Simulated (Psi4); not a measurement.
# BHLYP/6-31G(d) (spherical functions) run of C5H8OS (tetrahydrothiopyran-4-one)

What is the vertical ionisation energy of C5H8OS (tetrahydrothiopyran-4-one) at BHLYP/6-31G* (spherical functions)? 

Program for the calculation: Psi4 1.11.

3 further runs of the same task are left out: 3 set aside as unsound or not needed.

## (1) Starting point

The species is C5H8OS (15 atoms), meant as a singlet with charge 0. SMILES: `O=C1CCSCC1`. The coordinates come from a PBE0-D4/def2-TZVP relaxation. This is one conformer, not always the lowest.

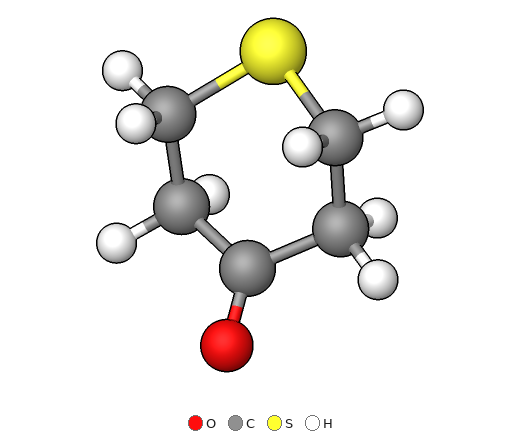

Viewed from a chosen angle; oxygen red, carbon grey, sulfur yellow, hydrogen white.

## (2) Energy and gradient at BHLYP/6-31G(d) (spherical functions)

input.in reads:

```
memory 2200 mb

molecule {
  0 1
  O     -0.037620    -1.744930    -1.667910
  C      0.003830    -1.073350    -0.667010
  C     -1.249860    -0.699290     0.088550
  C     -1.372560     0.803280     0.322580
  S      0.019010     1.480310     1.243270
  C      1.318290     0.938540     0.120390
  C      1.312530    -0.570500    -0.103980
  H     -1.223830    -1.206190     1.059550
  H     -2.104610    -1.075940    -0.477540
  H     -2.264810     1.026220     0.910330
  H     -1.467860     1.333790    -0.629470
  H      2.261460     1.253730     0.570230
  H      1.217240     1.468760    -0.831230
  H      1.482190    -1.070170     0.856220
  H      2.106600    -0.864270    -0.793960
  units angstrom
  symmetry c1
}

set basis 6-31G*
set reference rks
set puream true
set e_convergence 1e-09
set d_convergence 1e-08
set scf_type pk
set dft_radial_points 99
set dft_spherical_points 590

energy_value, wavefunction = gradient("bhhlyp", return_wfn=True)
oeprop(wavefunction, "LOWDIN_CHARGES", "MAYER_INDICES", "DIPOLE")
```

Run with:

```sh
$ psi4 -i input.in -o input.out -n 1
```

input.out:

```text
[...]
  Running in c1 symmetry.
[...]
  Nuclear repulsion =  373.607238409784600
[...]
  Multiplicity = 1
[...]
  Nalpha       = 31
  Nbeta        = 31
[...]
    Number of basis functions: 118
[...]
   @RKS iter   1:  -668.35675765027838   -3.15015e-01   5.60156e-03 ADIIS/DIIS
[...]
   @RKS iter  12:  -668.57657443714857   -1.70530e-12   4.83764e-09 DIIS
[...]
    Orbital Energies [Eh]
    ---------------------
    Doubly Occupied:
       1A    -90.041712     2A    -19.687829     3A    -10.686459
       4A    -10.627743     5A    -10.627717     6A    -10.601622
       7A    -10.601582     8A     -8.328138     9A     -6.185745
      10A     -6.183027    11A     -6.177922    12A     -1.186594
      13A     -0.965554    14A     -0.888220    15A     -0.847798
      16A     -0.742230    17A     -0.697247    18A     -0.619033
      19A     -0.554613    20A     -0.551517    21A     -0.532273
      22A     -0.507453    23A     -0.501659    24A     -0.480638
      25A     -0.470176    26A     -0.443020    27A     -0.412683
      28A     -0.405127    29A     -0.369008    30A     -0.314808
      31A     -0.283036
[...]
  @RKS Final Energy:  -668.57657443714857
   => Energetics <=
    Nuclear Repulsion Energy =            373.6072384097845998
    One-Electron Energy =               -1657.4331826997436110
    Two-Electron Energy =                 648.5452833030072952
    DFT Exchange-Correlation Energy =     -33.2959134501969487
    Empirical Dispersion Energy =           0.0000000000000000
    VV10 Nonlocal Energy =                  0.0000000000000000
    Total Energy =                       -668.5765744371485653
[...]
  -Total Gradient:
     Atom            X                  Y                   Z
    ------   -----------------  -----------------  -----------------
       1       -0.000227228341    -0.002875047759    -0.004951887477
       2        0.000329444613     0.003335719484     0.006677089130
       3        0.003900846002     0.004680991769    -0.001624330663
       4        0.007479564063    -0.003061025443     0.002621244423
       5       -0.000237723879    -0.003940296554    -0.005797083438
       6       -0.006666553624    -0.003766588345     0.003683118237
       7       -0.004538957534     0.004247802937    -0.000981382040
       8        0.000774964308    -0.001636444283     0.003461909622
       9       -0.003074229150    -0.001411784248    -0.002282390395
      10       -0.002837598059     0.001244537260     0.002838405226
      11        0.000198712891     0.002243854747    -0.003457335898
      12        0.003093019884     0.001542244894     0.002393664650
[...]
 Multipole Moments:
 ------------------------------------------------------------------------------------
     Multipole            Electronic (a.u.)      Nuclear  (a.u.)        Total (a.u.)
 ------------------------------------------------------------------------------------
 L = 1.  Multiply by 2.5417464519 to convert [e a0] to [Debye]
 Dipole X            :          0.0178635           -0.0040343            0.0138292
 Dipole Y            :          0.3322329           -0.0062044            0.3260285
 Dipole Z            :          0.4601735           -0.0579655            0.4022079
 Magnitude           :                                                    0.5179354
[...]
```

Wall time 58 s (1 thread of Intel Xeon Platinum 8488C (Sapphire Rapids), shared host); peak memory 0.74 GiB.

## (3) The doublet cation: the energy at UBHLYP/6-31G(d) (spherical functions)

c5h8os.in reads:

```
memory 2200 mb

molecule geom {
  1 2
  O     -0.037620    -1.744930    -1.667910
  C      0.003830    -1.073350    -0.667010
  C     -1.249860    -0.699290     0.088550
  C     -1.372560     0.803280     0.322580
  S      0.019010     1.480310     1.243270
  C      1.318290     0.938540     0.120390
  C      1.312530    -0.570500    -0.103980
  H     -1.223830    -1.206190     1.059550
  H     -2.104610    -1.075940    -0.477540
  H     -2.264810     1.026220     0.910330
  H     -1.467860     1.333790    -0.629470
  H      2.261460     1.253730     0.570230
  H      1.217240     1.468760    -0.831230
  H      1.482190    -1.070170     0.856220
  H      2.106600    -0.864270    -0.793960
  units angstrom
  symmetry c1
  no_reorient
  no_com
}

set {
  basis 6-31G*
  reference uks
  puream true
  e_convergence 1e-09
  d_convergence 1e-08
  scf_type pk
  dft_radial_points 99
  dft_spherical_points 590
  maxiter 100
}

energy("bhhlyp")
print_variables()
```

Run with:

```sh
$ psi4 -n 1 c5h8os.in c5h8os.out
```

c5h8os.out:

```text
[...]
  Running in c1 symmetry.
[...]
  Nuclear repulsion =  373.607238409784600
[...]
  Multiplicity = 2
[...]
  Nalpha       = 31
  Nbeta        = 30
[...]
    Number of basis functions: 118
[...]
   @UKS iter   1:  -668.02861899805430    1.31241e-02   5.65013e-03 ADIIS/DIIS
[...]
   @UKS iter  19:  -668.25506390037197   -6.02540e-12   5.80814e-09 DIIS
[...]
   @S^2 Observed:                7.557326920E-01
[...]
    Orbital Energies [Eh]
    ---------------------
    Alpha Occupied:
       1A    -90.371365     2A    -19.853350     3A    -10.853876
       4A    -10.844273     5A    -10.844246     6A    -10.787677
       7A    -10.787636     8A     -8.653794     9A     -6.518742
      10A     -6.506693    11A     -6.503744    12A     -1.349553
      13A     -1.213138    14A     -1.093231    15A     -1.070486
      16A     -0.941824    17A     -0.923414    18A     -0.813312
      19A     -0.754177    20A     -0.752820    21A     -0.729043
      22A     -0.716788    23A     -0.700764    24A     -0.680667
      25A     -0.663502    26A     -0.639328    27A     -0.611095
      28A     -0.609050    29A     -0.598794    30A     -0.571955
      31A     -0.482361
[...]
  @UKS Final Energy:  -668.25506390037197
   => Energetics <=
    Nuclear Repulsion Energy =            373.6072384097845998
    One-Electron Energy =               -1643.8587773788312916
    Two-Electron Energy =                 635.1163600480241485
    DFT Exchange-Correlation Energy =     -33.1198849793495569
    Empirical Dispersion Energy =           0.0000000000000000
    VV10 Nonlocal Energy =                  0.0000000000000000
    Total Energy =                       -668.2550639003719652
[...]
 Multipole Moments:
 ------------------------------------------------------------------------------------
     Multipole            Electronic (a.u.)      Nuclear  (a.u.)        Total (a.u.)
 ------------------------------------------------------------------------------------
 L = 1.  Multiply by 2.5417464519 to convert [e a0] to [Debye]
 Dipole X            :         -0.1385083            0.1567717            0.0182633
 Dipole Y            :        -11.2195267           13.1969591            1.9774324
 Dipole Z            :         -9.3498059           10.9157195            1.5659136
 Magnitude           :                                                    2.5224309
[...]
```

Run time: 88 s. Hardware: 1 thread of Intel Xeon Platinum 8488C (Sapphire Rapids), shared host; peak memory 0.75 GiB.

## (4) Results

At BHLYP/6-31G* (spherical functions):

```
                                          quantity          value
                      singlet C5H8OS: total energy  -668.57657 Eh
                     singlet C5H8OS: dipole moment         1.32 D
                       singlet C5H8OS: HOMO energy       -7.70 eV
                       singlet C5H8OS: LUMO energy        0.97 eV
                     singlet C5H8OS: HOMO–LUMO gap        8.67 eV
          singlet C5H8OS: largest force on an atom     0.437 eV/Å
                      doublet cation: total energy  -668.25506 Eh
doublet cation: HOMO energy (highest over α and β)      -13.11 eV
 doublet cation: LUMO energy (lowest over α and β)       -9.80 eV
                              doublet cation: ⟨S²⟩          0.756
vertical ionisation energy (to the doublet cation)       8.749 eV
```

**Reading.** The vertical ionisation energy comes to 8.75 eV (844 kJ/mol). The largest force (singlet C5H8OS) is 0.44 eV/Å: the shape isn't a stationary point for this species at this level. The negative HOMO energy of the first species, 7.70 eV, lies 1.05 eV below that difference.
